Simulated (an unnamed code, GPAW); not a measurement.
# STM contrast on CO/Ru(0001), part 2 of 3

What would a tunnelling microscope show on CO/Ru(0001)?

GPAW 26.7.0 and the unnamed code; unnamed-code plane waves; slab in vacuum with a dipole correction, relaxation (the session's first sound run).

So far: The starting structure; Relaxing the atoms.

## Step 2: Relaxing the atoms (continued)

The electrostatic potential energy of an electron (with the applied field's), less the Fermi level, planar mean oscillates, so the rows of the table below give means over windows of 2.11 Å about each position, cut where the curve ends. Its maxima inside the range that stand out by 2 % of the span (Å: eV): 8.0: -1.90, 10.2: -2.30, 12.4: -1.06, 14.4: -4.93, 15.6: -2.42, 19.5: 7.50. Its minima: 7.0: -28.5, 9.2: -28.7, 11.2: -28.7, 13.4: -28.6, 15.0: -11.1, 16.0: -5.40.

The electrostatic potential energy of an electron (with the applied field's), less the Fermi level, planar mean by z; means over each step:

```
z (Å)  electrostatic potential energy of an electron (with the applied field's), less the Fermi level, planar mean (eV)
 1.05                                                                                                              5.23
 3.17                                                                                                              5.05
 5.28                                                                                                              2.70
 7.39                                                                                                             -14.6
 9.50                                                                                                             -15.1
11.61                                                                                                             -14.5
13.72                                                                                                             -15.9
15.83                                                                                                             -4.35
17.94                                                                                                              7.28
20.05                                                                                                              7.50
22.16                                                                                                              7.40
```

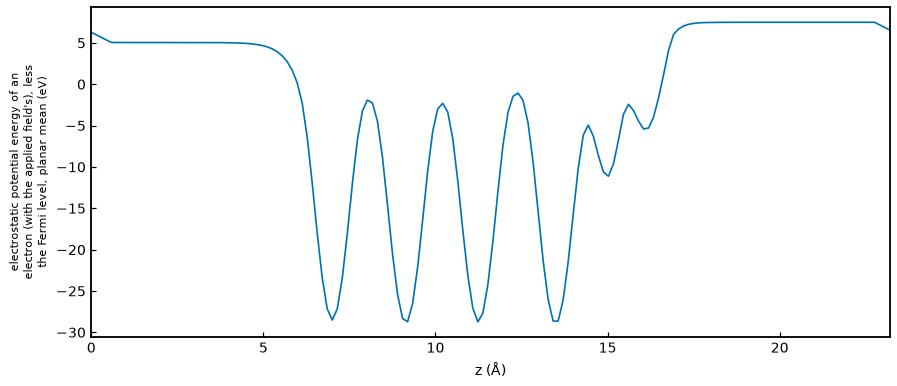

Electrostatic potential energy of an electron (with the applied field's), less the Fermi level, planar mean against z.

The valence density, planar mean oscillates, so the rows of the table below give means over windows of 2.19 Å about each position, cut where the curve ends. Its maxima inside the range that stand out by 2 % of the span (Å: e/Å³): 7.0: 2.20, 9.2: 2.21, 11.2: 2.21, 13.4: 2.19, 16.2: 1.04. Its minima: 8.0: 0.379, 10.2: 0.389, 12.4: 0.321, 15.2: 0.488.

Table of valence density, planar mean by z; means over each step:

```
z (Å)  valence density, planar mean (e/Å³)
 1.09                                    0
 3.29                               5.4e-4
 5.48                                0.204
 7.67                                 1.19
 9.86                                 1.22
12.05                                 1.12
14.24                                 1.11
16.43                                0.509
18.62                              0.00133
20.81                                    0
```

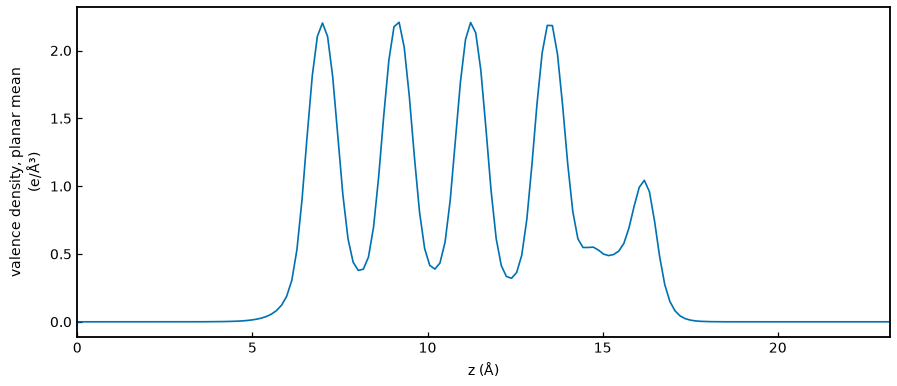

Valence density, planar mean, plotted against z.

The relaxation lowered the energy of the cell by 0.234 eV.

## Step 3: The slab's potential

The work function is the vacuum plateau of the electrostatic potential less the Fermi level; a dipole layer lets the two faces have plateaus of their own.

This step: GPAW, PAW setups; slab in vacuum (GPAW 26.7.0).

The input, run.py:

```python
import json
import numpy as np
from ase import Atoms
from ase.dft.stm import STM
from gpaw import GPAW, PW

slab = Atoms(
    ['Ru', 'Ru', 'Ru', 'Ru', 'C', 'O'],
    positions=[
        [2.70000, 1.55885, 7.00000],
        [-0.00000, 0.00000, 9.13840],
        [2.70000, 1.56257, 11.24827],
        [-0.00000, 0.08732, 13.48812],
        [1.35000, 0.57662, 15.00740],
        [1.35000, 0.63314, 16.17527]],
    cell=[[2.7, 0.0, 0.0], [1.35, 2.33827, 0.0], [0.0, 0.0, 23.33756]],
    pbc=[True, True, False])

slab.calc = GPAW(mode=PW(500), xc='PBE', kpts={'size': (13, 13, 1), 'gamma': True},
                 occupations={'name': 'fermi-dirac', 'width': 0.1}, nbands='140%',
                 convergence={'density': 1e-05}, maxiter=200,
                 poissonsolver={'dipolelayer': 'xy'},
                 symmetry={'tolerance': 1e-3}, txt='slab.txt')
result = {}
energy = slab.get_potential_energy()
fermi = slab.calc.get_fermi_level()
v = slab.calc.get_electrostatic_potential().mean((0, 1)) - fermi
n = slab.calc.get_pseudo_density().mean((0, 1))
L = slab.cell[2, 2]
z = np.arange(len(v)) * L / len(v)
low, high = slab.positions[:, 2].min(), slab.positions[:, 2].max()
below, above = np.interp([low - 4.8, high + 4.8], z, v)
slopes = [np.interp(x, z, np.gradient(v, z)) for x in (low - 4.8, high + 4.8)]
eps = np.array([[slab.calc.get_eigenvalues(k, s) for k in range(len(slab.calc.get_ibz_k_points()))]
                for s in range(slab.calc.get_number_of_spins())]) - fermi
top, bottom = eps[eps < 0].max(), eps[eps > 0].min()
dipole = slab.get_dipole_moment()[2]
print(f'energy {energy:.4f} eV, Fermi level {fermi:.4f} eV, dipole {dipole:.5f} e A')
print(f'potential 4.8 A off the faces, from the Fermi level: lower {below:.4f} eV, upper {above:.4f} eV')
print(f'slope of the potential there: lower {slopes[0]:.5f}, upper {slopes[1]:.5f} eV/A')
print(f'nearest levels on the mesh: {top:.4f} and {bottom:.4f} eV')
print('magnetic moment', round(slab.get_magnetic_moment(), 3))
result.update(energy=energy, fermi=fermi, dipole=dipole, below=below, above=above, slopes=slopes, edges=[top, bottom],
              z=z.tolist(), v=v.tolist(), n=n.tolist(), positions=slab.positions.tolist(),
              forces=slab.get_forces(apply_constraint=False).tolist(), moments=slab.get_magnetic_moments().tolist())

# Images need the states of the whole zone, up to time reversal
slab.calc = slab.calc.fixed_density(symmetry={'point_group': False}, txt='states.txt',
                                    convergence={'bands': 'CBM+1.8'})
stm = STM(slab)
result['stm'] = []
for bias in [-2.0, -1.0, 1.5]:
    height = high + 3.0
    current = stm.get_averaged_current(bias, height)
    x, y, h = stm.scan(bias, current)
    i, f = divmod(height / L * stm.ldos.shape[2], 1)
    I = abs((1 - f) * stm.ldos[:, :, int(i)] + f * stm.ldos[:, :, int(i) + 1])
    print(f'bias {bias} V: mean current at 3.0 A {current:.4e}, corrugation {np.ptp(h):.4f} A')
    result['stm'].append(dict(bias=bias, current=current, h=(h - high).tolist(), I=I.tolist()))
json.dump(result, open('result.json', 'w'))
```

Command:

```
$ OMP_NUM_THREADS=1 OPENBLAS_NUM_THREADS=2 python run.py
```

Numbers of over 12 decimals in the logs are rounded to 6 here.

What it wrote:

```text
energy -51.5637 eV, Fermi level 2.2600 eV, dipole -0.08507 e A
potential 4.8 A off the faces, from the Fermi level: lower 5.0429 eV, upper 7.4668 eV
slope of the potential there: lower -0.00168, upper 0.00009 eV/A
nearest levels on the mesh: -0.0289 and 0.0169 eV
magnetic moment 0.0
bias -2.0 V: mean current at 3.0 A 7.1564e-07, corrugation 0.2953 A
bias -1.0 V: mean current at 3.0 A 3.8323e-07, corrugation 0.4319 A
bias 1.5 V: mean current at 3.0 A 4.3196e-07, corrugation 0.2797 A
```

Numbers from this step:

| Item | Value |
| --- | --- |
| dipole along the normal | -0.08507 e·Å |
| levels nearest the Fermi level on the mesh | -0.02892, 0.01692 eV from the Fermi level |
| upper work function | 7.467 eV |
| lower work function | 5.043 eV |
| corrugation -2 | 0.2953 Å |
| corrugation -1 | 0.4319 Å |
| corrugation 1.5 | 0.2797 Å |

The electrostatic potential energy of an electron (without an applied field's), less the Fermi level, planar mean oscillates, so the rows of the table below give means over windows of 2.1 Å about each position, cut where the curve ends. Its maxima inside the range that stand out by 2 % of the span (Å: eV): 8.0: -1.87, 10.2: -2.29, 12.4: -1.06, 14.5: -4.67, 15.7: -1.55, 20.7: 7.47. Its minima: 7.0: -28.0, 9.1: -28.5, 11.2: -28.1, 13.5: -28.4, 15.0: -14.2, 16.1: -10.8.

The electrostatic potential energy of an electron (without an applied field's), less the Fermi level, planar mean by z; means over each step:

```
z (Å)  electrostatic potential energy of an electron (without an applied field's), less the Fermi level, planar mean (eV)
 1.05                                                                                                                5.15
 3.15                                                                                                                5.03
 5.25                                                                                                                2.98
 7.35                                                                                                               -13.4
 9.45                                                                                                               -13.9
11.55                                                                                                               -13.4
13.65                                                                                                               -14.4
15.75                                                                                                               -6.02
17.85                                                                                                                7.18
19.95                                                                                                                7.47
22.05                                                                                                                7.45
```

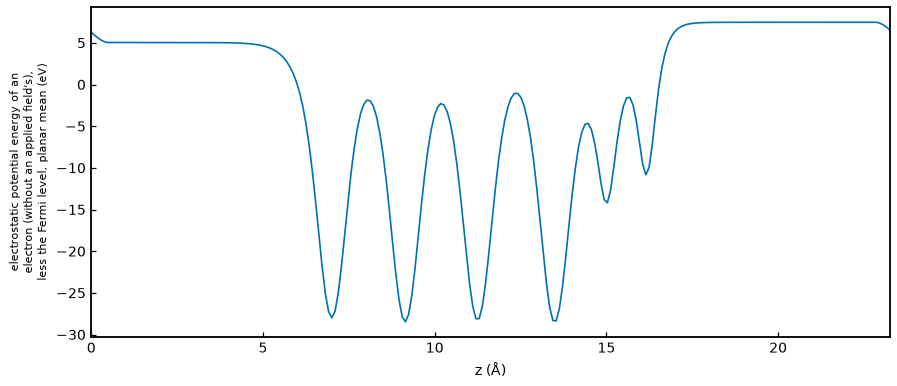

Electrostatic potential energy of an electron (without an applied field's), less the Fermi level, planar mean against z.

The pseudo valence density, planar mean oscillates, so the rows of the table below give means over windows of 2.24 Å about each position, cut where the curve ends. Its maxima inside the range that stand out by 2 % of the span (Å: e/Å³): 6.9: 2.57, 9.1: 2.68, 11.2: 2.65, 13.4: 2.65, 16.2: 1.05. Its minima: 8.0: 0.376, 10.3: 0.393, 12.3: 0.319, 15.1: 0.485.

Pseudo valence density, planar mean against z; means over each step:

```
z (Å)  pseudo valence density, planar mean (e/Å³)
 1.12                                           0
 3.36                                      6.8e-4
 5.60                                       0.276
 7.84                                        1.22
10.08                                        1.27
12.32                                        1.13
14.56                                       0.913
16.80                                       0.413
19.04                                      2.5e-4
```

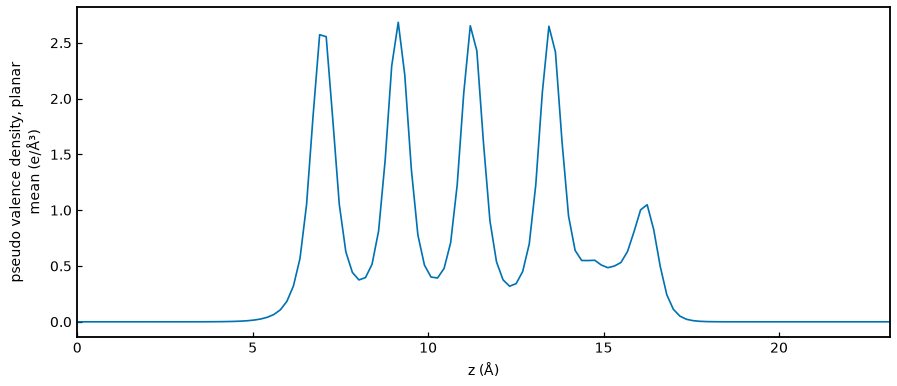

Pseudo valence density, planar mean, plotted against z.

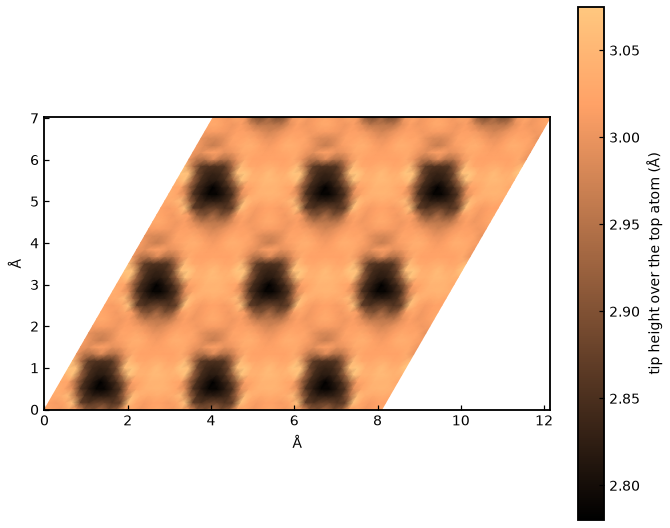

Tip height over the top atom over a1 and a2. Sample bias -2 V, constant current at the mean current 3.0 Å over the top atom. The cell is repeated, with its origin at the lower left corner.

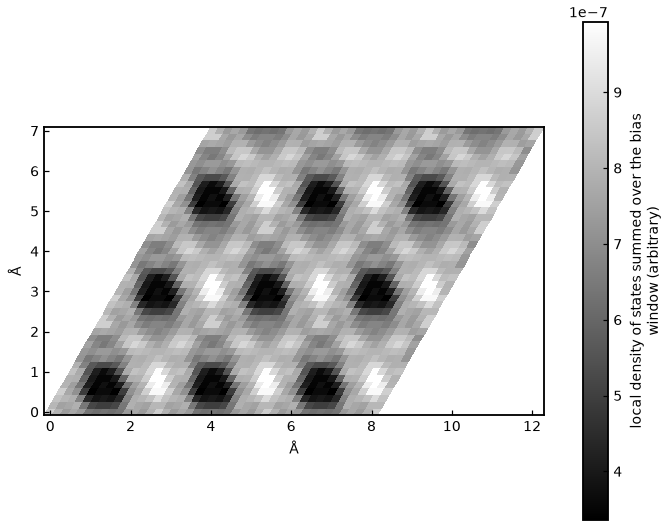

Local density of states summed over the bias window over a1 and a2. Sample bias -2 V, constant height 3.0 Å over the top atom. The cell is repeated, with its origin at the lower left corner.

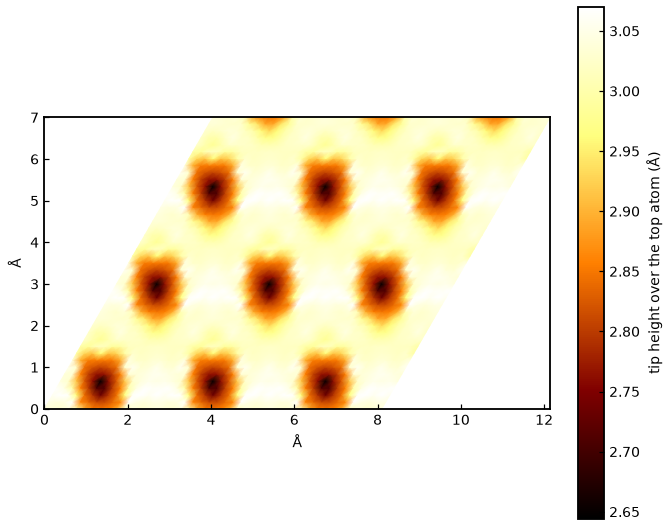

Tip height over the top atom over a1 and a2. Sample bias -1 V, constant current at the mean current 3.0 Å over the top atom. The cell is repeated, with its origin at the lower left corner.

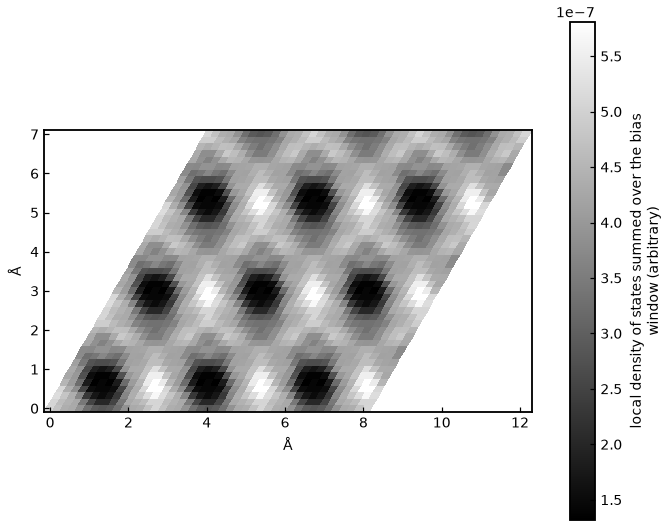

Local density of states summed over the bias window over a1 and a2. Sample bias -1 V, constant height 3.0 Å over the top atom. The cell is repeated, with its origin at the lower left corner.

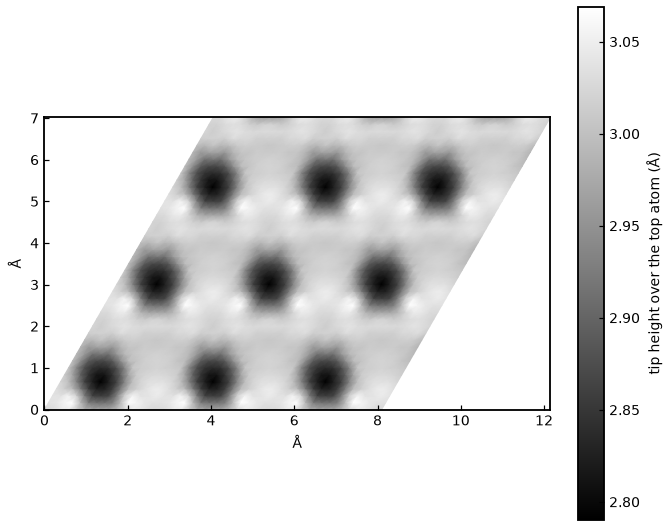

Tip height over the top atom over a1 and a2. Sample bias 1.5 V, constant current at the mean current 3.0 Å over the top atom. The cell is repeated, with its origin at the lower left corner.

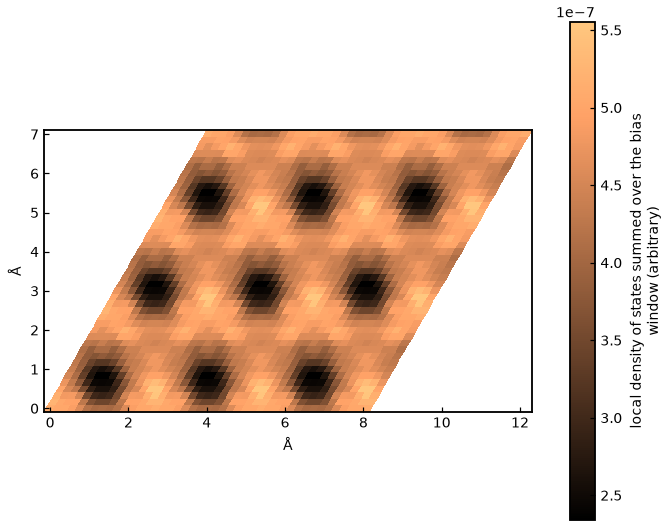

Local density of states summed over the bias window over a1 and a2. Sample bias 1.5 V, constant height 3.0 Å over the top atom. The cell is repeated, with its origin at the lower left corner.

Force by atom:

```
atom  x (eV/Å)  y (eV/Å)  z (eV/Å)   size
 Ru1     0.000     0.001     0.547  0.547
 Ru2     0.000    -0.002    -0.530  0.530
 Ru3     0.000     0.001     0.012  0.012
 Ru4     0.000    -0.004    -0.052  0.052
  C5     0.000    -0.010    -0.261  0.261
  O6     0.000     0.016     0.342  0.342
```

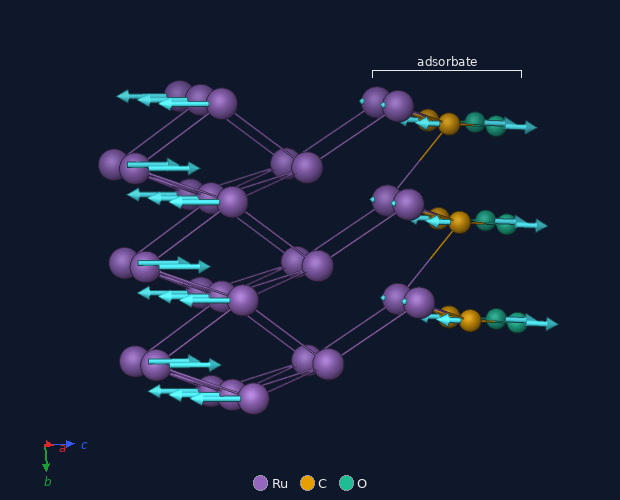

Force as arrows, the longest 0.547 eV/Å. Bonds to atoms that aren't drawn are left out. 2×3×1 cells are drawn. Some periodic images of atoms are drawn too.

The potential is flat to 0.002 eV/Å where it is read, so the vacuum is wide enough. The geometry is the other program's minimum; here the largest force on a free atom is 0.34 eV/Å.

## Step 4: A second plane-wave code

A second program with its own datasets checks the number independently.

This step: unnamed-code plane waves; slab in vacuum with a dipole correction (unnamed code).

The input, input.yaml:

```yaml
crystal:
  lattice:
    - [2.7, 0.0, 0.0]
    - [1.35, 2.3382685902, 0.0]
    - [0.0, 0.0, 23.3375563771]
  atoms:
    - { symbol: Ru, position: [0.6666666666, 0.6666666667, 0.2999457135] }
    - { symbol: Ru, position: [0.0, 0.0, 0.3915748441] }
    - { symbol: Ru, position: [0.6658693322, 0.6682613356, 0.4819816427] }
    - { symbol: Ru, position: [-0.01867258, 0.03734516, 0.5779575725] }
    - { symbol: C, position: [0.3766996691, 0.2466006617, 0.6430578107] }
    - { symbol: O, position: [0.3646135919, 0.2707728162, 0.6931006141] }
kpoints:
  mp_grid: { grid: [13, 13, 1] }
hamiltonian:
  xc: pbe
scf:
  occupations: { method: fermi_dirac, width: 0.1 }
efield:
  axis: 3
  dipole_correction: true
  ramp_width: 0.05
output:
  forces: true
  band_densities:
    - { e_range: [-2.0, 0] }
    - { e_range: [-1.0, 0] }
    - { e_range: [0, 1.5] }
  write_potential: true
  write_density: true
  volumetric_format: npy
  elf: true
```

Command:

```
$ dft run input.yaml --threads 2 --pin off --max-ram 4096MiB --backend cpu --events-out ev --progress --plain --runs-dir out
```

What it wrote:

```text
[...]
Crystal: 6 atoms, lattice volume = 147.338 Å³
Basis set: ecut = 420 eV, 2915 PW (Γ), exchange–correlation on 40×40×320 points (8 copies of the dense FFT grid, shifted against one another)
Bands: 45, of which v1, the nominal top of the filled ones, is band 37 counted from 1 (36 counted from 0)
Symmetry: 2 space group operations
[...]
k-points: 49 of 169 (time reversal used)
[...]
SCF iter   1: F=—  HF=-24330.864423 eV  |F-HF|=—  |Δ(HF+E_count)|=         —  Δρ=2.93e-2  dr2=2.42e1  ethr=1.77e-3  p=-0.033 e·Å  D=-4.08e-2 V/Å  ΔV_dip=0.95 eV  dr2_dipole=1.23e1  V_vac-E_F(+/−)=6.01/5.06 eV  ⟨swp⟩=8.4  Hψ=9908  notcnv=0
[...]
SCF iter   9: F=-24330.483730 eV  HF=-24330.483730 eV  |F-HF|=2.36e-8  |Δ(HF+E_count)|=   7.50e-7  Δρ=5.38e-6  dr2=8.62e-8  ethr=1.35e-10  p=-0.085 e·Å  D=-1.05e-1 V/Å  ΔV_dip=2.44 eV  dr2_dipole=4.26e-8  V_vac-E_F(+/−)=7.50/5.06 eV  ⟨swp⟩=15.1  Hψ=20289  notcnv=0
SCF 1 converged in 9 iterations: F = -24330.483730 eV  dr2 = 8.62e-8
[...]
NSCF: frozen V_eff on 39 k-points
efield: sawtooth ramp at fractional position 0.9715 (kept from the solve that this one continues, or follows in the run), width 0.0500; the density the first Hamiltonian is built on has a dipole p = -0.085 e·Å; the dipole correction subtracts the counter field D = -1.05e-1 V/Å, which shifts the + side's vacuum level by +2.44 eV against the − side's; the planar-averaged density in the ramp window peaks in size at 6.0e-6 e/Å³
[...]
SCF converged after 9 iterations
Free energy (F): -24330.483730 eV
[...]
Internal energy: -24330.355090 eV  (E = F + TS)
E sigma→0 (E₀):  -24330.419410 eV
Entropy (-TS):   -0.128639 eV (-21.440 meV/atom)
Fermi energy:    6.109461 eV
Dipole field:    D = -0.104350 V/Å  (p = -0.084966 e·Å, saw-weighted, corrected)
Work function:   Φ+ = 7.4958 eV   Φ− = 5.0605 eV
[...]
--- Forces (eV/Å), atoms counted from 1 ---
  atom   1  Ru     0.00000000     0.00256973     0.53348904
  atom   2  Ru    -0.00000000    -0.00288280    -0.53338486
  atom   3  Ru    -0.00000000     0.00036503    -0.00039307
  atom   4  Ru     0.00000000    -0.00026611    -0.00017601
  atom   5  C      0.00000000    -0.00010001    -0.00000082
  atom   6  O      0.00000000     0.00031296     0.00043089
  max |Σ_I F_I| component: 3.48e-5 eV/Å
--- Band table (eV; the first three rows and the last of 49) ---
  k-point 0: bands = [... 33 lower, 4.1502, 4.1623, 4.8759, 5.2154, 5.2791, 5.9279, 6.1367, 6.7006, ... 4 higher]
  k-point 1: bands = [... 33 lower, 4.0479, 4.2989, 4.6314, 5.1037, 5.1978, 5.8925, 5.8982, 6.2625, ... 4 higher]
  k-point 2: bands = [... 33 lower, 4.2383, 4.3848, 4.6655, 4.7758, 5.1486, 5.4679, 5.8287, 6.4461, ... 4 higher]
  k-point 48: bands = [... 33 lower, 4.6383, 5.1699, 5.5343, 6.4206, 6.6177, 7.2813, 7.6754, 8.5631, ... 4 higher]
--- Band densities, each state counted as filled ---
  window                                       electrons  max residual (eV)  cut levels
  e_range: [-2, 0]                             11.005917             2.1e-6           0
  e_range: [-1, 0]                              4.934911             1.7e-6           0
  e_range: [0, 1.5]                             8.071006             4.6e-4           0
```

The job ended after 15 s (2 threads; peak memory 0.65 GiB).

The column dr2 measures how far the density is from self-consistency, as an energy; F and HF (Harris–Foulkes) agree once it is small.

This step gave:

| Item | Value |
| --- | --- |
| upper work function | 7.496 eV |
| lower work function | 5.060 eV |
| dipole along the normal | -0.08497 e·Å |
| dipole field | -0.1044 V/Å |
| vacuum level above | 13.61 eV |
| vacuum level below | 11.17 eV |
| corrugation e range -2 0 3 | 0.2878 Å |
| decay e range -2 0 | 1.847 Å⁻¹ |
| apparent barrier e range -2 0 | 13.00 eV, hbar² kappa² / 2m (holds the in-plane momentum too) |
| corrugation e range -1 0 3 | 0.4224 Å |
| decay e range -1 0 | 1.865 Å⁻¹ |
| apparent barrier e range -1 0 | 13.25 eV, hbar² kappa² / 2m (holds the in-plane momentum too) |
| corrugation e range 0 1.5 3 | 0.2518 Å |
| decay e range 0 1.5 | 1.578 Å⁻¹ |
| apparent barrier e range 0 1.5 | 9.484 eV, hbar² kappa² / 2m (holds the in-plane momentum too) |

[end of part 2 of 3]

[Logs are printed without paths, hosts, clocks, repeated set-up lines and the standing remarks that a program may print on its own settings, such as how far it seeks lower states.]

[Hosts, paths, dates, database ids (printed as entryN), source tags and the programs' standing remarks are cut or masked in the printed files.]
